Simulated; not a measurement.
The calculation's input:

```
crystal:
  periodic: [false, false, false]
  atoms:
    - {symbol: O, position_ang: [-1.122134, 1.622444, -0.267443]}
    - {symbol: Si, position_ang: [0.024057, 0.532226, -0.765759]}
    - {symbol: O, position_ang: [1.473202, 1.273789, -0.525774]}
    - {symbol: Si, position_ang: [0.064324, -1.456452, 0.512112]}
    - {symbol: H, position_ang: [-2.020295, 1.474247, -0.569142]}
    - {symbol: H, position_ang: [1.506237, 2.222275, -0.670995]}
    - {symbol: H, position_ang: [-1.268565, -2.103319, 0.362570]}
    - {symbol: H, position_ang: [1.095634, -2.364984, -0.054868]}
    - {symbol: H, position_ang: [0.336142, -1.246525, 1.962198]}
basis:
  gaussian: {orbitals: def2-TZVPP}
magnetization: {spin_polarized: true, initial_magnetization: 1}
hamiltonian: {xc: pbe0, dispersion: d4}
output: {orbitals: {seedname: orbitals}}
```

Run with:

```sh
dft run in.yaml --threads 4 --pin off --events-out ev --progress --plain --max-ram 10444MiB
```

Geometry: PBE0-D4/def2-TZVP.

All numbers below come from an electronic-structure code, UKS PBE0-D4/def2-TZVPP.

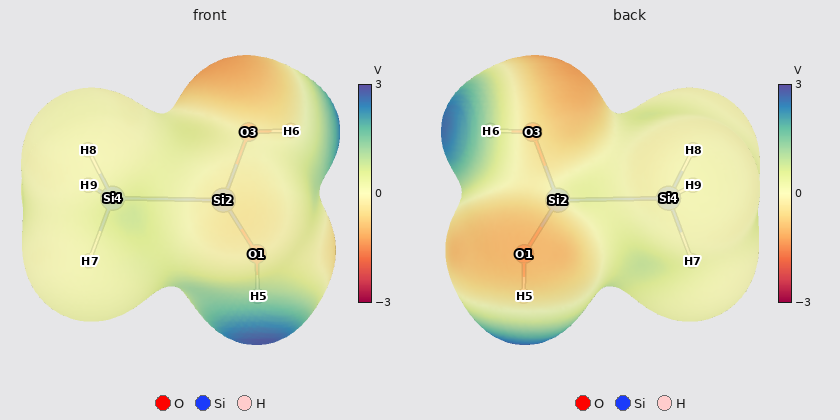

H$_{5}$O$_{2}$Si$_{2}$ (doublet). The molecular electrostatic potential painted on the density surface at 0.002 e/bohr³, seen from the front and from behind; the colour scale runs from red (negative) to blue (positive).

Q: Describe the electrostatic potential map.

A: The most negative region (about −1.2 V) lies over O3, the most positive (about +2.8 V) over H5. O3 is a likely acceptor of a hydrogen bond.

Time and hardware: a run of the PBE0-D4/def2-TZVPP single point behind this (9 atoms in its input) took 3.1 s of wall time on 4 threads of Arm Neoverse V2. The host was shared, so the time is rough. The program was a development build.
